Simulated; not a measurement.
**NiS2 (pentagonal sheet): band gap by G0W0 on PBE**

Wanted: the gap of NiS2 (pentagonal sheet) with a many-body correction, and the time that it takes.

Method: PBE, then G0W0 on it, plane waves, PAW.

In doubt: one-shot GW on d or f shells is unsure (step 3), so the values of those runs are not to be relied on.

### Step 1. Starting point

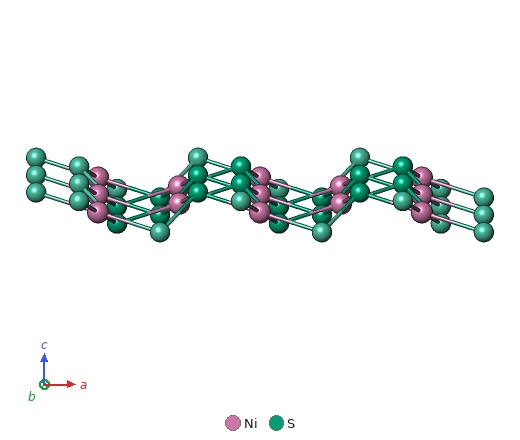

The cell as given, nearly edge on (nickel pink, sulfur teal). 2×2×1 cells are drawn. Some periodic images of atoms are drawn too.

The cell holds 6 atoms: 2 Ni and 4 S. Its edges and angles: a = 5.219 Å, b = 5.330 Å, c = 25.500 Å, α = 90.0°, β = 90.0°, γ = 90.0°. Vacuum lies along c.

The structure was relaxed with PBE. The runs that relaxed it are not among those shown. The default PAW set here is soft_2. Its files were made with PBE. The Coulomb interaction is cut off across the vacuum.

### Step 2. Bands along the symmetry lines

Levels along a band path and on the mesh show where this functional puts the band edges.

This step: DFT, PBE, plane waves, PAW.

File input.yaml:

```yaml
crystal:
  lattice:
    - [5.2194619928, 0.0, 0.0]
    - [0.0, 5.3295523512, 0.0]
    - [0.0, 0.0, 25.5]
  atoms:
    - { symbol: Ni, position: [0.0, 0.0, 0.5] }
    - { symbol: Ni, position: [0.5, 0.5, 0.5] }
    - { symbol: S, position: [0.1173714194, 0.3756028485, 0.4774467022] }
    - { symbol: S, position: [0.8826285806, 0.6243971515, 0.5225532978] }
    - { symbol: S, position: [0.3826285806, 0.8756028485, 0.4774467022] }
    - { symbol: S, position: [0.6173714194, 0.1243971515, 0.5225532978] }
  periodic: [true, true, false]
kpoints:
  mp_grid: { grid: [4, 4, 1] }
  band_path:
    path: [[0, 0, 0], [0.5, 0, 0], [0.5, 0.5, 0], [0, 0.5, 0], [0, 0, 0]]
    npoints: 10
hamiltonian:
  xc: pbe
scf:
  occupations: { method: fermi_dirac, width: 0.02 }
  n_extra_bands: 6
output:
  eigenvalues: true
  write_density: true
  write_potential: true
  elf: true
  volumetric_format: npy
```

The run is started by

```sh
> dft run input.yaml --threads 8 --pin off --max-ram 17510MiB --backend cpu --events-out ev --progress --plain --runs-dir out
```

Numbers of over 12 decimals in the logs are rounded to 6 here.

What it wrote:

```text
scf.n_extra_bands = 6 over 30 filled bands (N_el = 60.0): the run solves 36 bands
Engine: dft, x86_64-unknown-linux-gnu
Pseudopotentials: kind: paw
Pseudopotential: Ni, paw, valence charge 18, recommended cutoff 420 eV (normal), Ni.paw
Pseudopotential: S, paw, valence charge 6, recommended cutoff 420 eV (normal), S.paw
Functional definition: PBE
  parameter kappa = 0.804
  parameter beta = 0.066725
  exchange = pbe_x(kappa = kappa, mu = beta*pi^2/3)
  correlation = pbe_c(beta = beta)
Crystal: 6 atoms, lattice volume = 709.344 Å³
Basis set: ecut = 420 eV, 13853 PW (Γ)
Bands: 36, of which v1, the nominal top of the filled ones, is band 30 counted from 1 (29 counted from 0)
Symmetry: 4 space group operations
Space group: P21/c (ITA 14), of the structure as read, at distance tolerance 8.9e-5 Å
k-points: 9 of 16
Non-local potential: Ni, projectors of the file, l = 0: 3, l = 1: 2, l = 2: 3, l = 3: 1
Non-local potential: S, projectors of the file, l = 0: 2, l = 1: 2, l = 2: 2
PAW form: soft (Blöchl's): semilocal exchange-correlation on the pseudo side does not see the compensation charge
PAW one-centre angular grid: Ni, 590 points (default); XC on 64 Gauss nodes
PAW one-centre angular grid: S, 110 points (default); XC on 64 Gauss nodes
Initial density: superposition of atomic densities (neutral atoms: chi_scale 0, normalization atom), corrected by the library's trained network
Initial wavefunctions: pseudopotential atomic-orbital guess
Functional: x = pbe(κ = 0.804, μ = 0.219515), c = pbe(β = 0.066725)
SCF iter   1: F=—  HF=-15289.252359 eV  |F-HF|=—  |Δ(HF+E_count)|=         —  Δρ=2.95e-3  dr2=2.14e-2  ethr=1.77e-3  ⟨swp⟩=16.4  Hψ=2356  notcnv=0
preconditioner: auto → Resta (q_TF=auto, 1.808 Å⁻¹)  ε∞=2.5  [insulator: Δε(μ)=0.886 eV  Ē_g=7.581 eV  σ=0.020 eV  W_gap=1.00  n_scr=78 (ndim 8)  ℏωp=9.2 eV  f_vac=0.809  D(μ)=0.00/eV (n_scr^D=0)  ε∞_Penn≈2.5  vacuum switching on, ρ_ref=4.2e-3 e/Å³]
SCF iter   2: F=—  HF=-15289.249771 eV  |F-HF|=—  |Δ(HF+E_count)|=   2.59e-3  Δρ=2.47e-3  dr2=2.28e-2  ethr=3.57e-5  ⟨swp⟩=3.9  Hψ=899  notcnv=0  defer=16
SCF iter   3: F=—  HF=-15289.256955 eV  |F-HF|=—  |Δ(HF+E_count)|=   7.18e-3  Δρ=4.03e-3  dr2=8.78e-2  ethr=3.57e-5  ⟨swp⟩=3.2  Hψ=657  notcnv=0  defer=16  recentre
SCF iter   4: F=—  HF=-15289.247286 eV  |F-HF|=—  |Δ(HF+E_count)|=   9.67e-3  Δρ=2.00e-4  dr2=1.95e-4  ethr=3.57e-5  ⟨swp⟩=3.6  Hψ=703  notcnv=0  defer=16
SCF iter   5: F=—  HF=-15289.247446 eV  |F-HF|=—  |Δ(HF+E_count)|=   1.60e-4  Δρ=1.50e-4  dr2=9.11e-5  ethr=3.24e-7  ⟨swp⟩=3.2  Hψ=743  notcnv=0  defer=16
SCF iter   6: F=—  HF=-15289.247485 eV  |F-HF|=—  |Δ(HF+E_count)|=   3.87e-5  Δρ=1.87e-5  dr2=1.86e-6  ethr=1.52e-7  ⟨swp⟩=2.8  Hψ=534  notcnv=0  defer=16
SCF iter   7: F=—  HF=-15289.247487 eV  |F-HF|=—  |Δ(HF+E_count)|=   1.99e-6  Δρ=5.32e-6  dr2=1.58e-7  ethr=3.10e-9  ⟨swp⟩=3.0  Hψ=693  notcnv=0  defer=16
SCF iter   8: F=-15289.247487 eV  HF=-15289.247487 eV  |F-HF|=9.38e-9  |Δ(HF+E_count)|=   1.72e-7  Δρ=2.32e-6  dr2=1.68e-8  ethr=1.67e-10  ⟨swp⟩=12.3  Hψ=1192  notcnv=0
SCF 1 converged in 8 iterations: F = -15289.247487 eV  dr2 = 1.68e-8
  greatest PAW one-centre occupation: 1.001 electrons in one spin orbital (limit 2), on the Ni atom at site 1 (counted from 0), in its partial waves of l = 1
NSCF: frozen V_eff on 41 k-points
WARN: The output density's exchange-correlation potential varies sharply where the density is thin. Do not read a vacuum level from v_tot or v_xc, or from such a field of the output density. On a cell that repeats whose density bears no net charge and no dipole along the vacuum's axis use v_es (v_loc + v_h of the components); under efield.dipole_correction with no amplitude use v_es + v_field, which holds any externa [...]
SCF converged after 8 iterations
Free energy (F): -15289.247487 eV
Harris-Foulkes:  -15289.247487 eV  (|F-HF|=9.38e-9)
Internal energy: -15289.247487 eV  (E = F + TS)
E sigma→0 (E₀):  -15289.247487 eV
Fermi energy:    -4.884059 eV
--- Per-component energies (eV) ---
  E_band       = -1697.520384
  E_kinetic    = 994.381242
  E_local      = -76550.878006  (includes V_loc(G=0)·N_el)
  E_nonlocal   = 1388.709717
  E_hartree    = 37056.903409
  E_xc         = -556.464477
  E_vxc        = -566.285904  (∫ρ·V_xc dr)
  E_paw        = -5664.269022  (= ΣΔE_a)
  E_vpaw       = -1077.238823  (= ΣTr[D̂ρ^β])
  E_aug_tail   = 0.001024  (compensation charges beyond the density's cutoff)
  E_ewald      = 28042.368627
  E_smearing   = -0.000000  (= −TS)
  E_closure    = -0.000000  (closes the sum)
  Σ components = -15289.247487   (vs F -15289.247487, Δ=0.00e0)
--- Band table (eV; the first three rows and the last of 9) ---
  k-point 0: bands = [... 26 lower, -6.1554, -5.8642, -5.7567, -5.2848, -4.0046, -3.1335, -2.7260, -2.5533, ... 2 higher]
  k-point 1: bands = [... 26 lower, -6.1585, -5.9126, -5.8049, -5.4060, -4.0981, -3.7400, -3.2140, -2.3699, ... 2 higher]
  k-point 2: bands = [... 26 lower, -6.0164, -6.0164, -5.6970, -5.6970, -4.0238, -4.0238, -3.1616, -3.1616, ... 2 higher]
  k-point 8: bands = [... 26 lower, -6.3202, -6.3202, -6.0404, -6.0404, -4.4709, -4.4709, -2.1981, -2.1981, ... 2 higher]
```

Wall time 5 s (8 threads of Intel Xeon 6975P-C (Granite Rapids), shared host); peak memory 1.6 GiB; 32 s of CPU time.

Numbers from this step:

| Item | Value |
| --- | --- |
| filled bands | 30 |
| gap | 0.8139 eV |
| valence top at | Γ |
| conduction bottom at | S |
| least direct gap | 1.214 eV |
| cell height | 25.5 Å |
| thickness between outer atoms | 1.150 Å |
| ionisation potential (top face) | 5.285 eV |
| electron affinity (top face) | 4.471 eV |

Over mesh and path the gap is 0.814 eV, from k = Γ to k = (0.500, 0.500, 0.000). The least direct gap found is 1.214 eV, at k = (0.300, 0.000, 0.000). The program's warnings for this run: xc potential rough in thin density.

The electronic bands at the labelled points (eV, zero at the top of the highest nominally filled band):

```tsv
point	band 27	band 28	band 29	band 30	band 31	band 32	band 33	band 34
Γ	-0.87	-0.58	-0.47	0.00	1.28	2.15	2.56	2.73
X	-0.80	-0.80	-0.25	-0.25	1.30	1.30	2.51	2.51
S	-1.04	-1.04	-0.76	-0.76	0.81	0.81	3.09	3.09
Y	-0.73	-0.73	-0.41	-0.41	1.26	1.26	2.12	2.12
Γ	-0.87	-0.58	-0.47	0.00	1.28	2.15	2.56	2.73
```

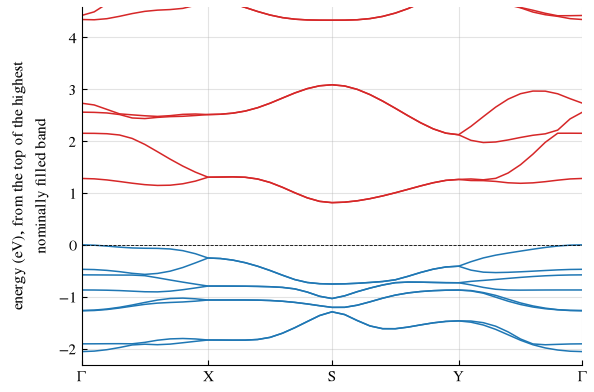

Electronic bands along the path; lines of filled and empty bands in two colours.

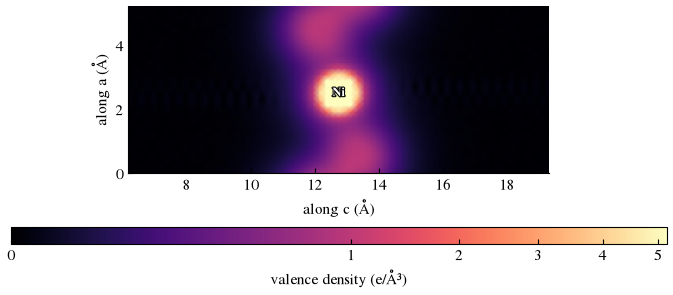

Valence density in the ca plane at fractional y = 0.000, with atoms of Ni within 0.2 Å of it. It is the smooth field of the valence electrons, not physical close to the nuclei. The map starts off the cell's origin, so that atoms lie inside it. The colour scale is stretched toward low values. The far vacuum is left out of the map.

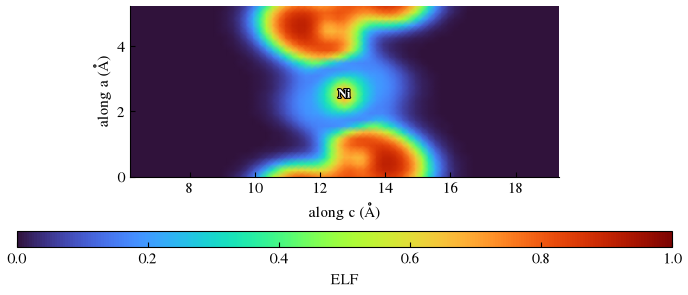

ELF in the ca plane at fractional y = 0.000, with atoms of Ni within 0.2 Å of it. It is the smooth field of the valence electrons, not physical close to the nuclei. The map starts off the cell's origin, so that atoms lie inside it. The far vacuum is left out of the map.

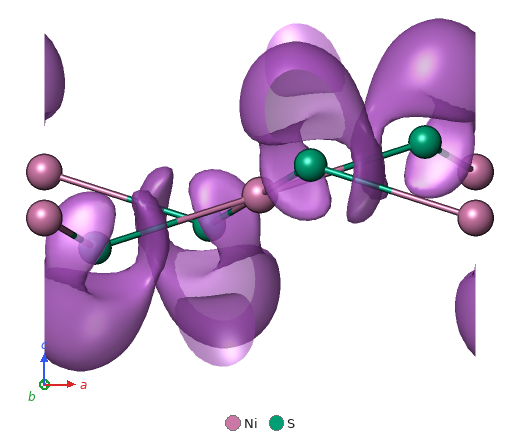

Surface of ELF = 0.85.

### Step 3. One-shot GW

G0W0 replaces the xc potential by a self-energy built once from the orbitals of the start. Levels are corrected in the window of bands that the input names, at points of the mesh.

This step: G0W0 on PBE, plane waves, PAW.

input.yaml, the sections that differ from step 2:

```yaml
kpoints:
  mp_grid: { grid: [4, 4, 1] }
scf:
  occupations: { method: fixed }
  convergence: { dr2_threshold: 1.0e-10 }
gw:
  n_empty_bands: 844
  ecut_chi: 65.0
  qp_bands: [v2, c2]
  qp_kpoints: band_edges
  screening: { model: contour_deformation }
# crystal, hamiltonian: as in step 2
# output: removed
```

What it wrote:

```text
[...]
Crystal: 6 atoms, lattice volume = 709.344 Å³
Basis set: ecut = 420 eV, 13853 PW (Γ)
Bands: 36, of which v1, the nominal top of the filled ones, is band 30 counted from 1 (29 counted from 0)
Symmetry: 4 space group operations
[...]
k-points: 9 of 16
[...]
SCF iter   1: F=—  HF=-15289.251888 eV  |F-HF|=—  |Δ(HF+E_count)|=         —  Δρ=2.93e-3  dr2=2.09e-2  ethr=1.77e-3  ⟨swp⟩=7.7  Hψ=1592  notcnv=0  defer=36
[...]
SCF iter  11: F=-15289.247487 eV  HF=-15289.247487 eV  |F-HF|=2.18e-11  |Δ(HF+E_count)|=  4.73e-11  Δρ=3.19e-8  dr2=6.13e-12  ethr=1.00e-12  ⟨swp⟩=20.0  Hψ=1703  notcnv=0
SCF 1 converged in 11 iterations: F = -15289.247487 eV  dr2 = 6.13e-12
[...]
NSCF: frozen V_eff on 9 k-points
G₀W₀ screening: q 1/9
[... further progress lines ...]
SCF converged after 11 iterations
Free energy (F): -15289.247487 eV
[...]
Internal energy: -15289.247487 eV  (E = F + TS)
E sigma→0 (E₀):  -15289.247487 eV
Fermi energy:    -5.284783 eV
[...]
--- Band table (eV; the first three rows and the last of 9) ---
  k-point 0: bands = [... 26 lower, -6.1554, -5.8641, -5.7567, -5.2848, -4.0045, -3.1334, -2.7259, -2.5533, ... 2 higher]
  k-point 1: bands = [... 26 lower, -6.1584, -5.9126, -5.8048, -5.4059, -4.0980, -3.7400, -3.2140, -2.3699, ... 2 higher]
  k-point 2: bands = [... 26 lower, -6.0164, -6.0164, -5.6969, -5.6969, -4.0237, -4.0237, -3.1616, -3.1616, ... 2 higher]
  k-point 8: bands = [... 26 lower, -6.3202, -6.3202, -6.0403, -6.0403, -4.4709, -4.4709, -2.1981, -2.1981, ... 2 higher]
--- G₀W₀: contour deformation, 7 samples at zero and on the imaginary axis and 1 off it, 16 q-points, 844 empty bands' worth ---
  eigenvalues of the whole cell's RPA ε∞ on this k-mesh (on a slab, of 1 + 4πα/V) = 1.1134, 3.3831, 3.4507; static W/v taken at q = 0 is 0.526296
  gw.qp_kpoints: band_edges: 9 of 9 stored k-points solved, in 1 pass; an edge of the gap read off the rows below is read off those points alone
  `?` marks the rows in doubt; gw_qp.tsv's column doubts and the gw_qp event give each row's grounds
    ik  band        ε_KS         Σx   Σc(E_QP)       V_xc       Z   E_QP_lin       E_QP  E_QP is
     0    29     -5.7567   -38.2977     6.3488   -31.9133  0.5969    -5.7924    -5.7923  root ?
     0    30     -5.2848   -33.9057     5.6104   -28.1382  0.6146    -5.4434    -5.4419  root
     0    31     -4.0045   -24.5155    -1.9175   -27.2126  0.6326    -3.1732    -3.2248  root
     0    32     -3.1334   -10.1201    -4.0940   -14.9342  0.6683    -2.3726    -2.4133  root
     1    29     -5.8048   -37.2351     6.5059   -30.6481  0.5936    -5.8863    -5.8859  root ?
     1    30     -5.4059   -32.3130     5.3213   -26.8254  0.6169    -5.5741    -5.5723  root
     1    31     -4.0980   -23.4901    -2.2603   -26.5762  0.6412    -3.2157    -3.2721  root
     1    32     -3.7400   -17.8137    -2.8521   -21.4168  0.6604    -2.9428    -2.9889  root
     2    29     -5.6969   -31.4312     5.0132   -26.2708  0.6200    -5.8455    -5.8441  root
     2    30     -5.6969   -31.4312     5.0132   -26.2708  0.6200    -5.8455    -5.8441  root
     2    31     -4.0237   -20.3896    -2.9765   -24.2150  0.6500    -3.1120    -3.1748  root
     2    32     -4.0237   -20.3896    -2.9765   -24.2150  0.6500    -3.1120    -3.1748  root
     3    29     -5.8548   -36.2102     6.0792   -30.0739  0.5965    -5.9121    -5.9119  root ?
     3    30     -5.3507   -31.4955     5.0976   -26.2225  0.6217    -5.5281    -5.5261  root
     3    31     -4.1242   -22.0522    -2.3405   -25.1955  0.6459    -3.2691    -3.3213  root
     3    32     -3.3482   -16.3048    -3.3707   -20.4334  0.6476    -2.5352    -2.5904  root
     4    29     -5.8999   -38.7048     7.5610   -31.0144  0.5747    -6.0306    -6.0292  root ?
     4    30     -5.5576   -31.3261     5.1497   -26.0047  0.6169    -5.7313    -5.7293  root
     4    31     -4.0420   -22.0063    -2.7013   -25.5578  0.6427    -3.1291    -3.1919  root
     4    32     -3.8877   -19.8656    -2.7267   -23.3887  0.6543    -3.0360    -3.0913  root
     5    29     -5.9591   -36.3975     6.6020   -29.6931  0.5855    -6.0624    -6.0615  root ?
     5    30     -5.9591   -36.3975     6.6020   -29.6931  0.5855    -6.0624    -6.0615  root ?
     5    31     -4.2807   -22.4257    -2.4884   -25.7927  0.6512    -3.3450    -3.4021  root
     5    32     -4.2807   -22.4257    -2.4884   -25.7927  0.6512    -3.3450    -3.4021  root
     6    29     -5.5387   -32.7308     5.2811   -27.3088  0.6194    -5.6809    -5.6796  root
     6    30     -5.5387   -32.7308     5.2811   -27.3088  0.6194    -5.6809    -5.6796  root
     6    31     -3.9805   -19.2317    -2.9676   -23.0315  0.6528    -3.0918    -3.1483  root
     6    32     -3.9805   -19.2317    -2.9676   -23.0315  0.6528    -3.0918    -3.1483  root
     7    29     -5.7797   -32.7725     5.4909   -27.1437  0.6096    -5.9190    -5.9176  root
     7    30     -5.7797   -32.7725     5.4909   -27.1437  0.6096    -5.9190    -5.9176  root
     7    31     -4.0814   -22.2271    -2.8492   -25.9740  0.6443    -3.1125    -3.1836  root
     7    32     -4.0814   -22.2271    -2.8492   -25.9740  0.6443    -3.1125    -3.1836  root
     8    29     -6.0403   -39.3230     7.7345   -31.4926  0.5627    -6.1369    -6.1362  root ?
     8    30     -6.0403   -39.3230     7.7345   -31.4926  0.5627    -6.1369    -6.1362  root ?
     8    31     -4.4709   -26.1091    -2.0091   -29.0753  0.6431    -3.4536    -3.5138  root
     8    32     -4.4709   -26.1091    -2.0091   -29.0753  0.6431    -3.4536    -3.5138  root
```

Elapsed: 4.3 min, on 8 threads; peak memory 13 GiB; 29 min of CPU time.

Numbers from this step:

| Item | Value |
| --- | --- |
| bands summed | 874 |
| plane waves in the screening matrix | 853 |
| q-points in the mesh | 16 |
| G0W0 gap over the corrected points | 1.928 eV |
| k of the valence top | 0, 0, 0 |
| k of the conduction bottom | -0.5, -0.5, 0 |
| starting gap on the mesh | 0.8139 eV |
| Z at the valence top | 0.6146 |
| Z at the conduction bottom | 0.6431 |
| least direct G0W0 gap over the corrected points | 2.205 eV |

Over all 9 irreducible mesh points the G0W0 gap is 1.928 eV, from k = Γ to k = (-0.500, -0.500, 0.000). The PBE gap of this run on the mesh is 0.814 eV. The two states that bound the G0W0 gap lie that far apart at the start, so the correction of the gap is 1.928 − 0.814 = +1.114 eV. The program marks 8 of the 36 corrected levels as in doubt (Z under floor), neither edge state among them.

Labels follow the order of the start: v1 is the top filled band, c1 the lowest empty one; levels that stay degenerate share a row, the window can cut a multiplet, doubted levels are not marked in this list, bands outside the window were not corrected, and the list may be a part of the corrected levels. Levels before and after the correction, in eV, zero at the valence-band top of each column:

```tsv
	conduction bottom	valence top
Kohn-Sham	0.81	0.00
G0W0	1.93	0.00
```

```tsv
	level	occupation	energy (eV)
Kohn-Sham	Γ v2	2	-0.472
Kohn-Sham	Γ v1	2	0.000
Kohn-Sham	Γ c1	0	1.280
Kohn-Sham	Γ c2	0	2.151
Kohn-Sham	(-0.5 -0.5 0) v2-v1	2	-0.756
Kohn-Sham	(-0.5 -0.5 0) c1-c2	0	0.814
G0W0	Γ v2	2	-0.350
G0W0	Γ v1	2	0.000
G0W0	Γ c1	0	2.217
G0W0	Γ c2	0	3.029
G0W0	(-0.5 -0.5 0) v2-v1	2	-0.694
G0W0	(-0.5 -0.5 0) c1-c2	0	1.928
```

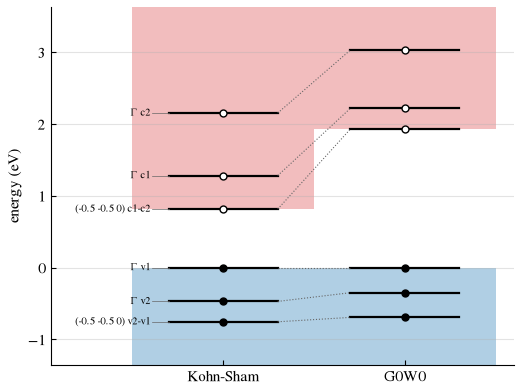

Levels before and after the correction. Shaded: valence and conduction bands. Filled marks are occupied levels, open marks empty ones.

The parts of the quasiparticle energy for the two states that bound the G0W0 gap, in eV on the run's own scale (QP = start + Σx + Σc − Vxc, with Σc at the quasiparticle energy):

```tsv
edge	k	band	start	Σx	Σc	Vxc	Z	QP
valence top	Γ	30	−5.285	−33.906	5.610	−28.138	0.615	−5.442
conduction bottom	(-0.500, -0.500, 0.000)	31	−4.471	−26.109	−2.009	−29.075	0.643	−3.514
```

(Part 1 of 2 ends here.)

[Paths, hosts, dates, memory and timing lines, banners, echoed tables and standing remarks are left out of the program output.]

[Logs are printed without paths, hosts, clocks, repeated set-up lines and the standing remarks that a program may print on its own settings, such as how far it seeks lower states.]

[Runs of the session that timed out or met a known fault of the program may be left out.]

[Cells called generated may have been cut or substituted from an entry of the Crystallography Open Database or the Materials Project.]

[Hosts, paths, dates, database ids (printed as entryN), source tags and the programs' standing remarks are cut or masked in the printed files.]
